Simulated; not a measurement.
## Honeycomb AsN bilayer (AB) in a perpendicular field

Aim: how the honeycomb AsN bilayer (AB) screens a field along its normal, and what the field does to its bands. A positive field points along +c.

Method: plane-wave DFT, LDA, built-in PAW, in the first sound run; inputs show where later runs differ.

### 1. The structure

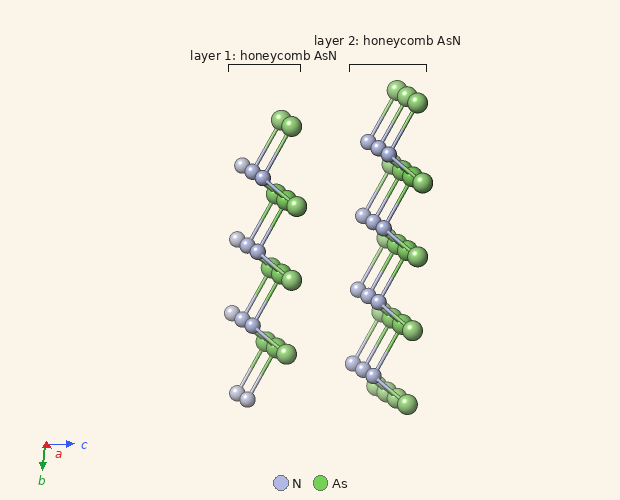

The starting structure, seen from the side, with the c axis across the page (nitrogen light blue, arsenic green). 2×3×1 cells are drawn. Some periodic images of atoms are drawn too.

The cell holds 4 atoms: 2 N and 2 As. Its edges and angles: a = 2.980 Å, b = 2.980 Å, c = 23.040 Å, α = 90.0°, β = 90.0°, γ = 120.0°. Regions: layer 1: honeycomb AsN, 2 atoms (1 N and 1 As); layer 2: honeycomb AsN, 2 atoms (1 N and 1 As). Vacuum lies along c.

### 2. Relaxation

The starting cell is a guess, so the in-plane lattice and the atoms are relaxed first, with the slab cut off from its images along the normal. The program lengthens the vector along the normal by itself, so c and the volume that it reports differ from the typed ones.

Contents of input.yaml:

```yaml
crystal:
  lattice:
    - [2.98, 0.0, 0.0]
    - [-1.49, 2.5807557033, 0.0]
    - [0.0, 0.0, 23.04]
  atoms:
    - { symbol: "N", position: [0.6666666667, 0.3333333333, 0.390625] }
    - { symbol: As, position: [0.3333333333, 0.6666666667, 0.4327256944] }
    - { symbol: "N", position: [0.0, 0.0, 0.5672743056] }
    - { symbol: As, position: [0.6666666667, 0.3333333333, 0.609375] }
  periodic: [true, true, false]
kpoints:
  mp_grid: { grid: [12, 12, 1] }
hamiltonian:
  xc: lda
scf:
  occupations: { method: fermi_dirac, width: 0.05 }
  convergence: { dr2_threshold: 1.0e-09 }
relax:
  f_tol: 0.004
  max_steps: 90
  cell: {}
output:
  write_potential: true
  write_density: true
  volumetric_format: npy
```

Run with:

```
dft run input.yaml --threads 2 --pin off --max-ram 3072MiB --backend cpu --events-out ev --progress --plain --runs-dir out
```

Numbers of over 12 decimals in the logs are rounded to 6 here.

Log:

```text
Warning: crystal.periodic: the lattice vector that does not repeat stood 0.000° off the slab's normal, 23.040 Å along it as the deck builds it. The run solves the slab on a vector along the normal, 33.880 Å long, with every atom where it was (on the deck's vector they left 18.00 Å outside them, and the widest stretch free of ions among them is 3.10 Å). A fractional position that the run reports is one of the run's ce [...]
Warning: relax.cell: scf.convergence.dr2_threshold = 1e-9 eV is looser than the 1.76833408783e-10 eV advised for a relaxation that steers and ends on the stress (1e-10 eV for each atom of the cell: 4, times the square of relax.cell.stress_2d_tol = 0.05 N/m over 15.0 Å (the atoms' height at the walk's start and 5 Å past either face), 3.324e-2 GPa, over a crystal's default 0.05). What an SCF threshold leaves in a stress goes as its square root, and in the free energy as the threshold itself, and one threshold admits the most on a small cell: [figures from the program's tests cut] Set scf.convergence.dr2_threshold to 1.76833408783e-10 eV or tighter. [rest of the remark cut]
crystal.periodic: the lattice vector that does not repeat stood 0.000° off the slab's normal, 23.040 Å along it as the deck builds it. The run solves the slab on a vector along the normal, 33.880 Å long, with every atom where it was (on the deck's vector they left 18.00 Å outside them, and the widest stretch free of ions among them is 3.10 Å). A fractional position that the run reports is one of the run's cell, which [...]
Engine: dft, aarch64-unknown-linux-gnu
Pseudopotentials: kind: paw
Pseudopotential: N, paw, valence charge 5, recommended cutoff 420 eV (normal), N.paw
Pseudopotential: As, paw, valence charge 15, recommended cutoff 420 eV (normal), As.paw
Functional definition: SPW92
  exchange = slater_x
  correlation = pw_c
Crystal: 4 atoms, lattice volume = 260.559 Å³
Basis set: ecut = 420 eV, 4973 PW (Γ)
Bands: 24, of which v1, the nominal top of the filled ones, is band 20 counted from 1 (19 counted from 0)
Symmetry: 6 space group operations
Space group: P3m1 (ITA 156), of the structure as read, at distance tolerance 6.4e-5 Å
k-points: 19 of 144 (time reversal used)
Non-local potential: N, projectors of the file, l = 0: 2, l = 1: 2, l = 2: 1
Non-local potential: As, projectors of the file, l = 0: 2, l = 1: 2, l = 2: 3, l = 3: 1
PAW form: soft (Blöchl's): semilocal exchange-correlation on the pseudo side does not see the compensation charge
PAW frozen core: N, regenerated for the run's functional, and the local potential with it (the file was generated under x = pbe(κ = 0.804, μ = 0.219515), c = pbe(β = 0.066725))
PAW frozen core: As, regenerated for the run's functional, and the local potential with it (the file was generated under x = pbe(κ = 0.804, μ = 0.219515), c = pbe(β = 0.066725))
PAW one-centre angular grid: N, 110 points (default); XC on 64 Gauss nodes
PAW one-centre angular grid: As, 590 points (default); XC on 64 Gauss nodes
Initial density: superposition of atomic densities (neutral atoms: chi_scale 0, normalization atom), corrected by the library's trained network
Initial wavefunctions: pseudopotential atomic-orbital guess
Functional: x = slater, c = lda
SCF iter   1: F=—  HF=-10292.536226 eV  |F-HF|=—  |Δ(HF+E_count)|=         —  Δρ=6.29e-3  dr2=2.84e-1  ethr=1.77e-3  ⟨swp⟩=13.1  Hψ=2989  notcnv=0
preconditioner: auto → Resta (q_TF=auto, 1.996 Å⁻¹)  ε∞=1.9  [insulator: Δε(μ)=1.090 eV  Ē_g=10.641 eV  σ=0.050 eV  W_gap=1.00  n_scr=20 (ndim 8)  ℏωp=10.3 eV  f_vac=0.746  D(μ)=0.00/eV (n_scr^D=0)  ε∞_Penn≈1.9  vacuum switching on, ρ_ref=8.2e-3 e/Å³]
SCF iter   2: F=—  HF=-10292.451266 eV  |F-HF|=—  |Δ(HF+E_count)|=   8.50e-2  Δρ=1.94e-3  dr2=1.19e-2  ethr=7.10e-4  ⟨swp⟩=3.7  Hψ=977  notcnv=0
preconditioner: auto → LDOS  [insulator: Δε(μ)=0.207 eV  Ē_g=10.475 eV  σ=0.050 eV  W_gap=0.72  n_scr=20 (ndim 8)  ℏωp=10.3 eV  f_vac=0.745  D(μ)=0.58/eV (n_scr^D=6)  ε∞_Penn≈2.0  β→1.0]
SCF iter   3: F=—  HF=-10292.449181 eV  |F-HF|=—  |Δ(HF+E_count)|=   2.08e-3  Δρ=5.37e-4  dr2=6.43e-3  ethr=2.99e-5  ⟨swp⟩=3.2  Hψ=1124  notcnv=0
SCF iter   4: F=—  HF=-10292.449305 eV  |F-HF|=—  |Δ(HF+E_count)|=   1.24e-4  Δρ=8.72e-4  dr2=3.58e-3  ethr=1.61e-5  ⟨swp⟩=2.8  Hψ=681  notcnv=0
SCF iter   5: F=—  HF=-10292.448921 eV  |F-HF|=—  |Δ(HF+E_count)|=   3.84e-4  Δρ=3.67e-4  dr2=1.19e-3  ethr=8.95e-6  ⟨swp⟩=2.2  Hψ=593  notcnv=0
SCF iter   6: F=—  HF=-10292.448832 eV  |F-HF|=—  |Δ(HF+E_count)|=   8.96e-5  Δρ=1.28e-4  dr2=3.23e-4  ethr=2.97e-6  ⟨swp⟩=2.4  Hψ=596  notcnv=0
SCF iter   7: F=—  HF=-10292.448811 eV  |F-HF|=—  |Δ(HF+E_count)|=   2.06e-5  Δρ=2.50e-5  dr2=1.32e-5  ethr=8.08e-7  ⟨swp⟩=2.2  Hψ=610  notcnv=0
SCF iter   8: F=—  HF=-10292.448816 eV  |F-HF|=—  |Δ(HF+E_count)|=   4.87e-6  Δρ=1.11e-5  dr2=2.66e-6  ethr=3.31e-8  ⟨swp⟩=3.1  Hψ=784  notcnv=0
SCF iter   9: F=—  HF=-10292.448841 eV  |F-HF|=—  |Δ(HF+E_count)|=   2.55e-5  Δρ=3.27e-6  dr2=4.03e-8  ethr=6.66e-9  ⟨swp⟩=1.8  Hψ=573  notcnv=0
SCF iter  10: F=—  HF=-10292.448842 eV  |F-HF|=—  |Δ(HF+E_count)|=   2.69e-7  Δρ=1.56e-6  dr2=8.28e-9  ethr=1.01e-10  ⟨swp⟩=3.7  Hψ=1061  notcnv=0
SCF iter  11: F=-10292.448842 eV  HF=-10292.448842 eV  |F-HF|=3.58e-9  |Δ(HF+E_count)|=   5.40e-8  Δρ=4.32e-7  dr2=9.68e-10  ethr=2.50e-12  ⟨swp⟩=10.6  Hψ=3873  notcnv=0
SCF 1 converged in 11 iterations: F = -10292.448842 eV  dr2 = 9.68e-10
  Residual-converged pass: ⟨swp⟩=1.1  Hψ=533  notcnv=0  max |occ|·‖R‖ = 7.0e-9 eV (tolerance 1.0e-8 eV)  dr2=9.68e-10  dr2_onsite=3.82e-11  max |Δocc| = 9.9e-14
  greatest PAW one-centre occupation: 0.999 electrons in one spin orbital (limit 2), on the As atom at site 3 (counted from 0), in its partial waves of l = 2
relax step   1: F+E_penalty+E_count = -10292.44884176 eV  Δ(F+E_penalty+E_count) = +0.000e0 eV  max|allowed force component| = 9.689e-1 eV/Å  Δτ_max = 0.0000 Å  P = -7.001 N/m  Ω = 260.559 Å³  fix = [c, alpha, beta]  reactions: c +0.000 N/m  (11 SCF iters, accepted)
Crystal: 4 atoms, lattice volume = 253.749 Å³
Basis set: ecut = 420 eV, 4901 PW (Γ)
Initial density: handed on by an earlier stage of this run
Initial wavefunctions: those handed on with the density
iter 1 solved again at ethr=3.49e-4 eV; its pass at ethr=3.10e-3 eV (dr2=1.40e-1 eV) is discarded
SCF iter   1: F=—  HF=-10292.556773 eV  |F-HF|=—  |Δ(HF+E_count)|=         —  Δρ=9.68e-3  dr2=1.40e-1  ethr=3.49e-4  ⟨swp⟩=2.2  Hψ=3438  notcnv=0
[...]
SCF iter   6: F=—  HF=-10292.565540 eV  |F-HF|=—  |Δ(HF+E_count)|=   4.18e-6  Δρ=4.20e-5  dr2=2.54e-5  ethr=1.01e-6  ⟨swp⟩=3.2  Hψ=769  notcnv=0
SCF iter   7: F=—  HF=-10292.565548 eV  |F-HF|=—  |Δ(HF+E_count)|=   8.08e-6  Δρ=1.19e-5  dr2=1.94e-6  ethr=6.36e-8  ⟨swp⟩=2.8  Hψ=754  notcnv=0
SCF iter   8: F=—  HF=-10292.565574 eV  |F-HF|=—  |Δ(HF+E_count)|=   2.60e-5  Δρ=7.41e-6  dr2=1.94e-7  ethr=4.85e-9  ⟨swp⟩=3.1  Hψ=810  notcnv=0
SCF iter   9: F=—  HF=-10292.565574 eV  |F-HF|=—  |Δ(HF+E_count)|=   5.85e-8  Δρ=2.01e-6  dr2=1.03e-8  ethr=4.84e-10  ⟨swp⟩=3.2  Hψ=837  notcnv=0
SCF iter  10: F=-10292.565574 eV  HF=-10292.565574 eV  |F-HF|=1.45e-9  |Δ(HF+E_count)|=   1.12e-8  Δρ=3.61e-7  dr2=2.58e-10  ethr=2.50e-12  ⟨swp⟩=11.0  Hψ=4329  notcnv=0
SCF 3 converged in 10 iterations: F = -10292.565574 eV  dr2 = 2.58e-10
relax step   3: F+E_penalty+E_count = -10292.56557396 eV  Δ(F+E_penalty+E_count) = -3.456e-2 eV  max|allowed force component| = 2.674e-1 eV/Å  Δτ_max = 0.1929 Å  P = +0.790 N/m  Ω = 248.064 Å³  energy of the carried Pulay correction = +7.545e-3 eV  fix = [c, alpha, beta]  reactions: c +0.000 N/m  (10 SCF iters, accepted)
[...]
relax step   4: F+E_penalty+E_count = -10292.56759652 eV  Δ(F+E_penalty+E_count) = -2.023e-3 eV  max|allowed force component| = 2.371e-2 eV/Å  Δτ_max = 0.0327 Å  P = -0.113 N/m  Ω = 249.268 Å³  energy of the carried Pulay correction = +6.802e-3 eV  fix = [c, alpha, beta]  reactions: c -0.000 N/m  (9 SCF iters, accepted)
[...]
relax step   5: F+E_penalty+E_count = -10292.56778745 eV  Δ(F+E_penalty+E_count) = -1.909e-4 eV  max|allowed force component| = 3.338e-3 eV/Å  Δτ_max = 0.0054 Å  P = +0.026 N/m  Ω = 249.051 Å³  energy of the carried Pulay correction = +6.936e-3 eV  fix = [c, alpha, beta]  reactions: c +0.000 N/m  (8 SCF iters, accepted)
[...]
relax step   6: F+E_penalty+E_count = -10292.56239856 eV  Δ(F+E_penalty+E_count) = +5.389e-3 eV  max|allowed force component| = 3.591e-3 eV/Å  Δτ_max = 0.0000 Å  P = -0.111 N/m  Ω = 249.051 Å³  fix = [c, alpha, beta]  reactions: c -0.000 N/m  stress off target by 1.11e-1 N/m on what of the cell is left free  SCF on the basis re-selected at this cell (its energy is not comparable with the rows above)  (6 SCF iters)
[...]
relax step   7: F+E_penalty+E_count = -10292.56252586 eV  Δ(F+E_penalty+E_count) = -1.273e-4 eV  max|allowed force component| = 9.860e-4 eV/Å  Δτ_max = 0.0007 Å  P = -0.001 N/m  Ω = 248.870 Å³  energy of the carried Pulay correction = +1.083e-4 eV  fix = [c, alpha, beta]  reactions: c -0.000 N/m  (7 SCF iters, accepted)
iter 1 solved again at ethr=2.97e-7 eV; its pass at ethr=3.10e-3 eV (dr2=1.19e-4 eV) is discarded
SCF iter   1: F=—  HF=-10292.562400 eV  |F-HF|=—  |Δ(HF+E_count)|=         —  Δρ=2.25e-6  dr2=6.02e-9  ethr=2.97e-7  ⟨swp⟩=5.8  Hψ=4928  notcnv=0
eigensolver tolerance schedule: the retry pair's looser diagonalisation over-reported the residual by 19734.39 of it (diagonalisation noise at an unbounded share of the residual, at the tolerance the schedule requests for it); recorded, not acted on — ethr = c·dr2/N_el stays at c = 1.0e-1
preconditioner: auto → LDOS  [insulator: Δε(μ)=0.320 eV  Ē_g=11.048 eV  σ=0.050 eV  W_gap=0.90  n_scr=20 (ndim 8)  ℏωp=10.5 eV  f_vac=0.742  D(μ)=0.20/eV (n_scr^D=4)  ε∞_Penn≈1.9  β→1.0]
SCF iter   2: F=—  HF=-10292.562424 eV  |F-HF|=—  |Δ(HF+E_count)|=   2.40e-5  Δρ=2.06e-6  dr2=1.64e-8  ethr=1.50e-11  ⟨swp⟩=6.4  Hψ=1933  notcnv=0
SCF iter   3: F=—  HF=-10292.562424 eV  |F-HF|=—  |Δ(HF+E_count)|=   6.37e-9  Δρ=6.61e-7  dr2=1.40e-9  ethr=1.50e-11  ⟨swp⟩=2.8  Hψ=911  notcnv=0
SCF iter   4: F=—  HF=-10292.562424 eV  |F-HF|=—  |Δ(HF+E_count)|=  2.87e-10  Δρ=5.87e-7  dr2=2.15e-9  ethr=2.50e-12  ⟨swp⟩=17.4  Hψ=4028  notcnv=0
SCF iter   5: F=-10292.562424 eV  HF=-10292.562424 eV  |F-HF|=3.82e-11  |Δ(HF+E_count)|=  2.98e-10  Δρ=1.39e-7  dr2=6.00e-11  ethr=2.50e-12  ⟨swp⟩=8.4  Hψ=2958  notcnv=0
SCF 8 converged in 5 iterations: F = -10292.562424 eV  dr2 = 6.00e-11
relax step   8: F+E_penalty+E_count = -10292.56242355 eV  Δ(F+E_penalty+E_count) = +1.023e-4 eV  max|allowed force component| = 9.859e-4 eV/Å  Δτ_max = 0.0000 Å  P = -0.003 N/m  Ω = 248.870 Å³  fix = [c, alpha, beta]  reactions: c -0.000 N/m  stress off target by 2.77e-3 N/m on what of the cell is left free  SCF on the basis re-selected at this cell (its energy is not comparable with the rows above)  (5 SCF iters)
basis re-selected at this cell: Δ(F+E_penalty+E_count) = +1.023e-4 eV, ΔP = -0.001 N/m vs the last step (what re-selecting the basis moved, of the pressure what is left beyond the Pulay correction that the steps carried, after the strain that the cell walked since its last selection, with what the two solves' SCF thresholds leave and, on support functions, any second-order correction that the steps lacked; it is no m [...]
WARN: The output density's exchange-correlation potential varies sharply where the density is thin. Do not read a vacuum level from v_tot or v_xc, or from such a field of the output density. On a cell that repeats whose density bears no net charge and no dipole along the vacuum's axis use v_es (v_loc + v_h of the components); under efield.dipole_correction with no amplitude use v_es + v_field, which holds any externa [...]
SCF converged after 5 iterations
Free energy (F): -10292.562424 eV
Harris-Foulkes:  -10292.562424 eV  (|F-HF|=3.82e-11)
Internal energy: -10292.559902 eV  (E = F + TS)
E sigma→0 (E₀):  -10292.561163 eV
Entropy (-TS):   -0.002522 eV (-0.630 meV/atom)
Fermi energy:    -5.875500 eV
--- Per-component energies (eV) ---
  E_band       = -1126.852153
  E_kinetic    = 463.870699
  E_local      = -122322.090252  (includes V_loc(G=0)·N_el)
  E_nonlocal   = -1232.116520
  E_hartree    = 60930.698459
  E_xc         = -275.353183
  E_vxc        = -309.214404  (∫ρ·V_xc dr)
  E_paw        = -3744.552756  (= ΣΔE_a)
  E_vpaw       = 411.302073  (= ΣTr[D̂ρ^β])
  E_aug_tail   = 0.000186  (compensation charges beyond the density's cutoff)
  E_ewald      = 55882.672916
  E_core_change = 4.310548  (= ΣΔE_core)
  E_smearing   = -0.002522  (= −TS)
  E_closure    = -0.000000  (closes the sum)
  Σ components = -10292.562424   (vs F -10292.562424, Δ=0.00e0)
--- Forces (eV/Å), atoms counted from 1 ---
  atom   1  N      0.00000000    -0.00000000     0.00041644
  atom   2  As     0.00000000    -0.00000000    -0.00039956
  atom   3  N      0.00000000    -0.00000000    -0.00101271
  atom   4  As     0.00000000    -0.00000000     0.00088876
  max |Σ_I F_I| component: 1.07e-4 eV/Å
--- 2D stress c σ (N/m, compression-positive) ---
       -0.002770      -0.000000      -0.000000
       -0.000000      -0.002770       0.000000
       -0.000000       0.000000      -0.000000
  P = ½ c Tr σ = -0.0028 N/m
--- Band table (eV; the first three rows and the last of 19) ---
  k-point 0: bands = [... 16 lower, -8.4201, -7.8517, -7.8517, -6.4380, -4.7621, -2.9473, -1.9645, -1.0085]
  k-point 1: bands = [... 16 lower, -8.6370, -8.2684, -8.0230, -6.2958, -4.2579, -2.4664, -1.8105, -1.4941]
  k-point 2: bands = [... 16 lower, -9.8996, -8.4495, -8.0495, -6.1392, -3.7251, -2.3918, -2.0355, -1.1736]
  k-point 18: bands = [... 16 lower, -10.1603, -8.9905, -8.5873, -7.5093, -4.9781, -3.5051, -2.2170, -0.8530]
  the weakly bound empty levels are not read free of the cell's end (no_gap_told)
--- Relaxed structure (6 steps of the walk, 6 accepted, 2 SCFs on fresh bases) ---
  F+E_penalty+E_count = -10292.56242355 eV   max|allowed force component| = 9.859e-4 eV/Å   (the final SCF, on the basis selected at the relaxed cell)
  cell:  # Å, volume = 248.8696 Å³
    - [2.912386, 0.0, 0]
    - [-1.456193, 2.522200, 0]
    - [0, 0, 33.88]
  atoms:
    - { symbol: N, position: [0.666667, 0.333333, 0.265046] }
    - { symbol: As, position: [0.333333, 0.666667, 0.292469] }
    - { symbol: N, position: [4.394632805754057e-17, 9.251858538004419e-18, 0.387482] }
    - { symbol: As, position: [0.666667, 0.333333, 0.415097] }
```

Wall time 95 s (2 threads of Arm Neoverse N1, shared host); peak memory 0.45 GiB.

Step by step:

```tsv
step	energy less that of the first step (eV)	largest force component (eV/Å)	volume (Å³)
1	0.0000	0.9689	260.56
2	-0.0822	0.6206	253.75
3	-0.1167	0.2674	248.06
4	-0.1188	0.0237	249.27
5	-0.1189	0.0033	249.05
6*	-0.1136	0.0036	249.05
7	-0.1137	0.0010	248.87
8*	-0.1136	0.0010	248.87
```

Relaxation steps marked * repeat the geometry before them on a plane-wave basis chosen anew for their cell, so energy and pressure can jump there.

The run keeps the 6 symmetry operations that it works with, so distortions that break them were not tested.

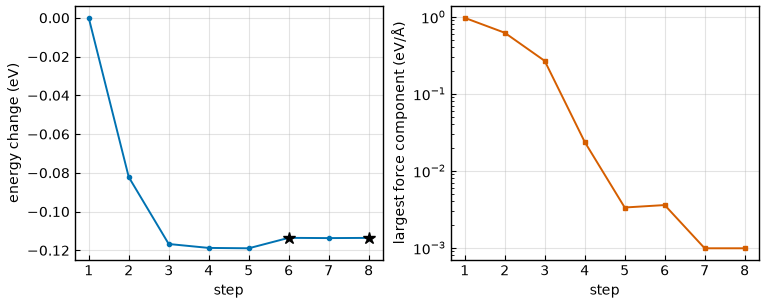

Energy and largest force along the relaxation. Stars mark steps on a basis chosen anew.

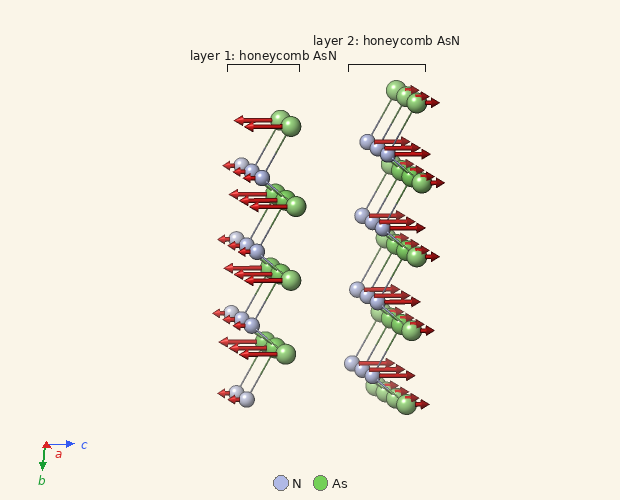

Displacements in the relaxation, exaggerated, measured against the changing cell; the longest in the cell stands for 0.06 Å. 2×3×1 cells are drawn. Some periodic images of atoms are drawn too.

```tsv
cell as run	before	after	change
a (Å)	2.980	2.912	-2.3 %
b (Å)	2.980	2.912	-2.3 %
```

The atoms that moved most (Å, along periodic axes as changes of fractional coordinates times the final cell, across vacuum about the mean position):

```tsv
atom	dx	dy	dz	length
As2	0.000	0.000	-0.061	0.061
N3	0.000	0.000	0.058	0.058
As4	0.000	0.000	0.023	0.023
N1	0.000	0.000	-0.020	0.020
```

Final coordinates:

```xyz
4
Lattice="2.9124 0.0000 0.0000 -1.4562 2.5222 0.0000 0.0000 0.0000 33.8800" Properties=species:S:1:pos:R:3
N     1.4562    0.8407    8.9798
As    0.0000    1.6815    9.9088
N     0.0000    0.0000   13.1279
As    1.4562    0.8407   14.0635
```

This step gave:

| Property | Result |
| --- | --- |
| energy at zero smearing | -10292.5612 eV |

The lattice constant a goes from 2.980 to 2.912 Å.

(Part 1 of 3 ends here.)

[Logs are printed without paths, hosts, clocks, repeated set-up lines and the standing remarks that a program may print on its own settings, such as how far it seeks lower states.]

[Hosts, paths, dates, database ids (printed as entryN), source tags and the programs' standing remarks are cut or masked in the printed files.]

[Maps of the electrostatic potential energy from the program leave out the sawtooth potential of an applied field or a dipole correction, so their vacuum need not be flat; planar profiles and work functions include it.]
